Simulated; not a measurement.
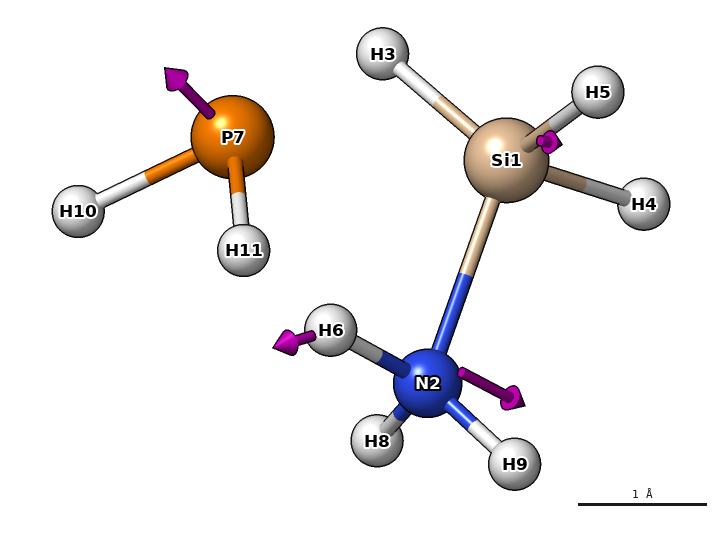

Arrows show the forces on the atoms, 1 Å of arrow for 1 eV/Å; forces under a tenth of the largest aren't drawn. Level of theory: PBE0-D4/def2-SVP.

On which atom is the force largest, and how large is it?

Answer. On N2: 0.75 eV/Å.

Which bond do the forces act along most?

Answer. N2–H6, now 1.127 Å: the forces push its atoms apart, so a first step downhill lengthens it.

List the force components in the frame of the picture (x right, y up, z towards the viewer), in eV/Å.

```tsv
atom	Fx	Fy	Fz
Si1	0.18	−0.03	−0.16
N2	0.51	−0.27	−0.48
H3	0.00	0.00	0.00
H4	0.00	0.01	0.00
H5	0.00	0.00	0.00
H6	−0.32	−0.10	0.26
P7	−0.37	0.38	0.37
H8	−0.02	0.01	−0.01
H9	0.00	0.01	0.02
H10	0.00	0.00	0.00
H11	0.00	0.00	0.00
```

Timing: a run of the PBE0-D4/def2-SVP calculation behind this (11 atoms in its input) took 45 s of wall time on 4 threads of Arm Neoverse V1. The host was shared, so the time is rough. The program was a development build.
